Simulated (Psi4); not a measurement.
Run report: CH6AsNSi, interaction calculation (part 1 of 3)

System: CH6AsNSi, SMILES [AsH3].[H][Si]([H])([H])C#N.
Method: B3LYP/def2-TZVP, RKS, dispersion D3(BJ) (Psi4 1.11).

The geometry comes from this level: GFN2-xTB.

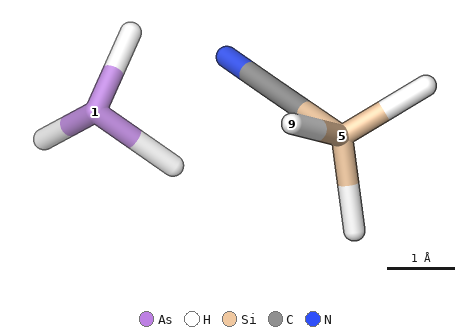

Figure 1. The structure (stick view, seen at a tilt; atoms are numbered from 1 in the order of the input).

### Input file (ch6asnsi.dat)
```
memory 1600 MB

molecule {
  0 1
  As     2.413600    -1.102200     0.849670
  H      1.950500    -1.357980     2.240130
  H      1.454110    -2.132050     0.351590
  H      3.448980    -2.184390     1.010130
  --
  0 1
  Si    -1.954950     1.334570    -1.148250
  C     -0.697430     0.705920     0.087180
  N      0.068890     0.323370     0.849490
  H     -1.943280     0.386810    -2.259790
  H     -1.503800     2.668770    -1.536940
  H     -3.236620     1.357190    -0.443220
  units angstrom
  symmetry c1
  no_reorient
  no_com
}

set reference rks

result, w = energy('b3lyp-d3bj/def2-TZVP', bsse_type=['cp', 'nocp'], return_wfn=True)
```

Launch command:
```bash
psi4 -i ch6asnsi.dat -o ch6asnsi.out -n 1
```

### Log
```
Psi4 1.11 release

  //>>>>>>>>>>>>>>>>>>>>>>>>>>>>>>>>>>>//
  //   ManyBody Setup: N-Body Levels 2 //
  //<<<<<<<<<<<<<<<<<<<<<<<<<<<<<<<<<<<//

    Model chemistry "(auto)" (§A):          5
        Number of 1-body computations:      4 (nocp: 2, cp: 2, vmfc_compute: 0)
        Number of 2-body computations:      1 (nocp: 1, cp: 1, vmfc_compute: 0)

    -----------------------------------------------------------------------
                               Psi4 1.11 release

    h
    h
    h

    -----------------------------------------------------------------------

    Memory:     1.5 GiB
    Threads:    1
                ecpint, einsums, f̶o̶r̶t̶e̶, gauxc, gcp, g̶d̶m̶a̶, geometric, g̶p̶u̶_̶d̶f̶c̶c̶,
                i̶n̶t̶e̶g̶r̶a̶t̶o̶r̶x̶x̶, i̶p̶i̶, libefp, m̶d̶i̶, m̶p̶2̶d̶, m̶r̶c̶c̶, ooo,
                o̶p̶e̶n̶f̶e̶r̶m̶i̶o̶n̶p̶s̶i̶4̶, pcmsolver, p̶s̶i̶4̶f̶o̶c̶k̶c̶i̶, p̶s̶i̶x̶a̶s̶,
                p̶y̶e̶i̶n̶s̶u̶m̶s̶, r̶e̶s̶p̶, s̶i̶m̶i̶n̶t̶, s̶n̶s̶m̶p̶2̶,
                v̶2̶r̶d̶m̶_̶c̶a̶s̶s̶c̶f̶

   => Loading Basis Set <=

    Name: DEF2-TZVP
    Role: ORBITAL
    Keyword: BASIS

   => B3LYP-D3(BJ): Empirical Dispersion <=

        s6 =       1.000000
        s8 =       1.988900
        a1 =       0.398100
        a2 =       4.421100

         ---------------------------------------------------------
                                   SCF
                              RKS Reference
                        1 Threads,   1525 MiB Core
         ---------------------------------------------------------

  ==> Geometry <==

    Molecular point group: c1
    Full point group: C1

    Geometry (in Bohr), charge = 0, multiplicity = 1:

       Center              X                  Y                   Z               Mass
    ------------   -----------------  -----------------  -----------------  -----------------
         AS           4.561042976405    -2.082856135480     1.605643597018    74.921594570000
         H            3.685910807706    -2.566210283849     4.233232185422     1.007825032230
         H            2.747869656290    -4.028990585782     0.664408808450     1.007825032230
         H            6.517627612182    -4.127898851189     1.908869051109     1.007825032230

  Running in c1 symmetry.

  Rotational constants: A =      3.80269  B =      0.02742  C =      0.02742 [cm^-1]
  Rotational constants: A = 114001.66341  B =    822.11168  C =    822.04883 [MHz]
  Nuclear repulsion =   35.782122590451571

  Charge       = 0
  Multiplicity = 1
  Electrons    = 36
  Nalpha       = 18
  Nbeta        = 18

  ==> Algorithm <==

  SCF Algorithm Type is DF.
  DIIS enabled.
  MOM disabled.
  Fractional occupation disabled.
  Guess Type is SAD.
  Energy threshold   = 1.00e-06
  Density threshold  = 1.00e-06
  Integral threshold = 1.00e-12

  ==> Primary Basis <==

  Basis Set: DEF2-TZVP
    Blend: DEF2-TZVP
    Number of shells: 28
    Number of basis functions: 66
    Number of Cartesian functions: 73
    Spherical Harmonics?: true
    Max angular momentum: 3

  ==> DFT Potential <==

   => LibXC <=

    Version 7.1.2

   => Composite Functional: B3LYP-D3BJ2B <=

    B3LYP-d3bj2b Hyb-GGA Exchange-Correlation Functional

    Deriv               =              1
    GGA                 =           TRUE
    Meta                =          FALSE

    Exchange Hybrid     =           TRUE
    MP2 Hybrid          =          FALSE

   => Exchange Functionals <=

    0.0800   Slater exchange
    0.7200         Becke 88

   => Exact (HF) Exchange <=

    0.2000               HF

   => Correlation Functionals <=

    0.1900   Vosko, Wilk & Nusair (VWN5_RPA)
    0.8100   Lee, Yang & Parr

   => LibXC Density Thresholds  <==

    XC_HYB_GGA_XC_B3LYP:  1.00E-15

   => Molecular Quadrature <=

    Radial Scheme          =       TREUTLER
    Pruning Scheme         =           NONE
    Nuclear Scheme         =       TREUTLER

    Blocking Scheme        =         OCTREE
    BS radius alpha        =              1
    Pruning alpha          =              1
    Radial Points          =             75
    Spherical Points       =            302
    Total Points           =          87034
    Total Blocks           =            707
    Max Points             =            255
    Max Functions          =             66
    Weights Tolerance      =       1.00E-15

   => Loading Basis Set <=

    Name: (DEF2-TZVP AUX)
    Role: JKFIT
    Keyword: DF_BASIS_SCF

  ==> Integral Setup <==

  DFHelper Memory: AOs need 0.012 GiB; user supplied 0.966 GiB.
  SCF_SUBTYPE=INCORE selected. In-core MEM_DF algorithm will be used.
  Using in-core AOs.

  ==> MemDFJK: Density-Fitted J/K Matrices <==

    J tasked:                   Yes
    K tasked:                   Yes
    wK tasked:                   No
    Memory [MiB]:               989
    Algorithm:                 Core
    Schwarz Cutoff:           1E-12
    Mask sparsity (%):       0.0000
    Fitting Condition:        1E-10

   => Auxiliary Basis Set <=

  Basis Set: (DEF2-TZVP AUX)
    Blend: DEF2-UNIVERSAL-JKFIT
    Number of shells: 78
    Number of basis functions: 320
    Number of Cartesian functions: 431
    Spherical Harmonics?: true
    Max angular momentum: 5

  Cached 100.0% of DFT collocation blocks in 0.152 [GiB].

  Minimum eigenvalue in the overlap matrix is 1.3428682744E-02.
  Reciprocal condition number of the overlap matrix is 2.7718988907E-03.
    Using symmetric orthogonalization.

  ==> Pre-Iterations <==

  SCF Guess: Superposition of Atomic Densities via on-the-fly atomic UHF (no occupation information).

   -------------------------
    Irrep   Nso     Nmo
   -------------------------
     A         66      66
   -------------------------
    Total      66      66
   -------------------------

  ==> Iterations <==

                           Total Energy        Delta E     RMS |[F,P]|

   @DF-RKS iter SAD: -2234.61971281562910   -2.23462e+03   0.00000e+00
   @DF-RKS iter   1: -2236.31367643399699   -1.69396e+00   4.30814e-02 ADIIS/DIIS
   @DF-RKS iter   2: -2235.05594674684971    1.25773e+00   6.70586e-02 ADIIS/DIIS
   @DF-RKS iter   3: -2237.69027740739421   -2.63433e+00   4.72204e-03 ADIIS/DIIS
   @DF-RKS iter   4: -2237.70989662177317   -1.96192e-02   7.69259e-04 ADIIS/DIIS
   @DF-RKS iter   5: -2237.71150049607877   -1.60387e-03   1.07405e-04 ADIIS/DIIS
   @DF-RKS iter   6: -2237.71152889128098   -2.83952e-05   2.20913e-05 DIIS
   @DF-RKS iter   7: -2237.71152998104799   -1.08977e-06   1.00153e-06 DIIS
   @DF-RKS iter   8: -2237.71152998361731   -2.56932e-09   3.91339e-07 DIIS
  Energy and wave function converged.

  ==> Post-Iterations <==

   Electrons on quadrature grid:
      Ntotal   =   36.0000118770 ; deviation = 1.188e-05

    Orbital Energies [Eh]
    ---------------------

    Doubly Occupied:

       1A   -425.850492     2A    -53.833923     3A    -48.121391
       4A    -48.121351     5A    -48.119977     6A     -6.986069
       7A     -5.044370     8A     -5.044325     9A     -5.039781
      10A     -1.634419    11A     -1.634406    12A     -1.630952
      13A     -1.630891    14A     -1.628570    15A     -0.644604
      16A     -0.368921    17A     -0.366174    18A     -0.285739

    Virtual:

      19A      0.016250    20A      0.018867    21A      0.030007
      22A      0.192821    23A      0.193782    24A      0.207051
      25A      0.207400    26A      0.208158    27A      0.286123
      28A      0.388188    29A      0.389091    30A      0.392537
      31A      0.499110    32A      0.503676    33A      0.567811
      34A      1.007418    35A      1.007717    36A      1.025382
      37A      1.058588    38A      1.086443    39A      1.087857
      40A      1.105074    41A      1.105440    42A      1.199406
      43A      1.299235    44A      1.349038    45A      1.350646
      46A      1.683586    47A      1.687063    48A      1.754389
      49A      1.880260    50A      2.034084    51A      2.038642
      52A      2.193648    53A      2.227374    54A      2.233383
      55A      2.345874    56A      2.398229    57A      2.400083
      58A      2.708712    59A      2.927395    60A      2.936820
      61A      3.082111    62A      3.082478    63A      3.091042
      64A      3.476671    65A      3.480346    66A      6.027023

    Final Occupation by Irrep:
              A
    DOCC [    18 ]
    NA   [    18 ]
    NB   [    18 ]

  @DF-RKS Final Energy: -2237.71152998361731

   => Energetics <=

    Nuclear Repulsion Energy =             35.7821225904515714
    One-Electron Energy =               -3187.4461234643167700
    Two-Electron Energy =                 981.6799245272411554
    DFT Exchange-Correlation Energy =     -67.7248550046065390
    Empirical Dispersion Energy =          -0.0025986323868904
    VV10 Nonlocal Energy =                  0.0000000000000000
    Total Energy =                      -2237.7115299836168560

Computation Completed

Properties will be evaluated at   0.000000,   0.000000,   0.000000 [a0]

Properties computed using the SCF density matrix

 Multipole Moments:

 ------------------------------------------------------------------------------------
     Multipole            Electronic (a.u.)      Nuclear  (a.u.)        Total (a.u.)
 ------------------------------------------------------------------------------------

 L = 1.  Multiply by 2.5417464519 to convert [e a0] to [Debye]
 Dipole X            :       -163.4878956          163.4658263           -0.0220693
 Dipole Y            :         79.3785282          -79.4573522           -0.0788240
 Dipole Z            :        -59.7508948           59.7927487            0.0418539
 Magnitude           :                                                    0.0919349

 ------------------------------------------------------------------------------------

	total time  =          4 seconds =       0.07 minutes

    Psi4 run time: 0:00:03.49

    -----------------------------------------------------------------------
                               Psi4 1.11 release

    h
    h
    h

    -----------------------------------------------------------------------

    Memory:     1.5 GiB
    Threads:    1
                ecpint, einsums, f̶o̶r̶t̶e̶, gauxc, gcp, g̶d̶m̶a̶, geometric, g̶p̶u̶_̶d̶f̶c̶c̶,
                i̶n̶t̶e̶g̶r̶a̶t̶o̶r̶x̶x̶, i̶p̶i̶, libefp, m̶d̶i̶, m̶p̶2̶d̶, m̶r̶c̶c̶, ooo,
                o̶p̶e̶n̶f̶e̶r̶m̶i̶o̶n̶p̶s̶i̶4̶, pcmsolver, p̶s̶i̶4̶f̶o̶c̶k̶c̶i̶, p̶s̶i̶x̶a̶s̶,
                p̶y̶e̶i̶n̶s̶u̶m̶s̶, r̶e̶s̶p̶, s̶i̶m̶i̶n̶t̶, s̶n̶s̶m̶p̶2̶,
                v̶2̶r̶d̶m̶_̶c̶a̶s̶s̶c̶f̶

  ==> Geometry <==

    Molecular point group: c1
    Full point group: C1

    Geometry (in Bohr), charge = 0, multiplicity = 1:

       Center              X                  Y                   Z               Mass
    ------------   -----------------  -----------------  -----------------  -----------------
         SI          -3.694320088964     2.521971795252    -2.169878023557    27.976926534650
         C           -1.317951691678     1.333995466483     0.164746323617    12.000000000000
         N            0.130183232783     0.611080737189     1.605303446315    14.003074004430
         H           -3.672266985080     0.730964962588    -4.270384201048     1.007825032230
         H           -2.841770147463     5.043244391838    -2.904395671261     1.007825032230
         H           -6.116325372179     2.564717400210    -0.837564413325     1.007825032230

  Running in c1 symmetry.

  Rotational constants: A =      0.84619  B =      0.07210  C =      0.06804 [cm^-1]
  Rotational constants: A =  25368.06043  B =   2161.60584  C =   2039.85612 [MHz]
  Nuclear repulsion =   82.740746054152368

  Charge       = 0
  Multiplicity = 1
  Electrons    = 30
  Nalpha       = 15
  Nbeta        = 15

  ==> Primary Basis <==

  Basis Set: DEF2-TZVP
    Blend: DEF2-TZVP
    Number of shells: 47
    Number of basis functions: 117
    Number of Cartesian functions: 132
    Spherical Harmonics?: true
    Max angular momentum: 3

   => Molecular Quadrature <=

    Radial Scheme          =       TREUTLER
    Pruning Scheme         =           NONE
    Nuclear Scheme         =       TREUTLER

    Blocking Scheme        =         OCTREE
    BS radius alpha        =              1
    Pruning alpha          =              1
    Radial Points          =             75
    Spherical Points       =            302
    Total Points           =         130575
    Total Blocks           =           1044
    Max Points             =            253
    Max Functions          =            115
    Weights Tolerance      =       1.00E-15

  ==> Integral Setup <==

  DFHelper Memory: AOs need 0.037 GiB; user supplied 0.761 GiB.
  SCF_SUBTYPE=INCORE selected. In-core MEM_DF algorithm will be used.
  Using in-core AOs.

  ==> MemDFJK: Density-Fitted J/K Matrices <==

    J tasked:                   Yes
    K tasked:                   Yes
    wK tasked:                   No
    Memory [MiB]:               779
    Algorithm:                 Core
    Schwarz Cutoff:           1E-12
    Mask sparsity (%):       1.4756
    Fitting Condition:        1E-10

   => Auxiliary Basis Set <=

  Basis Set: (DEF2-TZVP AUX)
    Blend: DEF2-UNIVERSAL-JKFIT
    Number of shells: 106
    Number of basis functions: 334
    Number of Cartesian functions: 397
    Spherical Harmonics?: true
    Max angular momentum: 4

  Cached 100.0% of DFT collocation blocks in 0.356 [GiB].

  Minimum eigenvalue in the overlap matrix is 5.0327120327E-04.
  Reciprocal condition number of the overlap matrix is 8.8529526524E-05.
    Using symmetric orthogonalization.

  ==> Pre-Iterations <==

  SCF Guess: Superposition of Atomic Densities via on-the-fly atomic UHF (no occupation information).

   -------------------------
    Irrep   Nso     Nmo
   -------------------------
     A        117     117
   -------------------------
    Total     117     117
   -------------------------

  ==> Iterations <==

                           Total Energy        Delta E     RMS |[F,P]|

   @DF-RKS iter SAD:  -383.50990160938687   -3.83510e+02   0.00000e+00
   @DF-RKS iter   1:  -384.03511531648957   -5.25214e-01   5.46796e-03 ADIIS/DIIS
   @DF-RKS iter   2:  -383.85387918718425    1.81236e-01   7.20150e-03 ADIIS/DIIS
   @DF-RKS iter   3:  -384.15409458880885   -3.00215e-01   3.06491e-03 ADIIS/DIIS
   @DF-RKS iter   4:  -384.21026372471442   -5.61691e-02   5.20686e-04 ADIIS/DIIS
   @DF-RKS iter   5:  -384.21197642692238   -1.71270e-03   1.46170e-04 ADIIS/DIIS
   @DF-RKS iter   6:  -384.21209674322068   -1.20316e-04   2.22018e-05 DIIS
   @DF-RKS iter   7:  -384.21209992466873   -3.18145e-06   2.44986e-06 DIIS
   @DF-RKS iter   8:  -384.21209996413609   -3.94674e-08   3.32941e-07 DIIS
  Energy and wave function converged.

  ==> Post-Iterations <==

   Electrons on quadrature grid:
      Ntotal   =   30.0000003992 ; deviation = 3.992e-07

    Final Occupation by Irrep:
              A
    DOCC [    15 ]
    NA   [    15 ]
    NB   [    15 ]

  @DF-RKS Final Energy:  -384.21209996413609

   => Energetics <=

    Nuclear Repulsion Energy =             82.7407460541523676
    One-Electron Energy =                -692.2580690855479588
    Two-Electron Energy =                 253.0262256578403139
    DFT Exchange-Correlation Energy =     -27.7144133521556633
    Empirical Dispersion Energy =          -0.0065892384251962
    VV10 Nonlocal Energy =                  0.0000000000000000
    Total Energy =                       -384.2120999641360868

Computation Completed

Properties will be evaluated at   0.000000,   0.000000,   0.000000 [a0]

Properties computed using the SCF density matrix

 Multipole Moments:

 ------------------------------------------------------------------------------------
     Multipole            Electronic (a.u.)      Nuclear  (a.u.)        Total (a.u.)
 ------------------------------------------------------------------------------------

 L = 1.  Multiply by 2.5417464519 to convert [e a0] to [Debye]
 Dipole X            :         70.3630325          -71.3472713           -0.9842388
 Dipole Y            :        -55.4363820           55.9280698            0.4916878
 Dipole Z            :         25.1896189          -26.1650345           -0.9754157
 Magnitude           :                                                    1.4703465

 ------------------------------------------------------------------------------------

	total time  =          6 seconds =       0.10 minutes

    Psi4 run time: 0:00:05.84

    -----------------------------------------------------------------------
                               Psi4 1.11 release

    h
    h
    h

    -----------------------------------------------------------------------
```

Timing: the Psi4 run behind this (10 atoms in its input) took 53 s of wall time on one thread of Intel Xeon Platinum 8259CL (Skylake/Cascade Lake). The host was shared, so the time is rough.
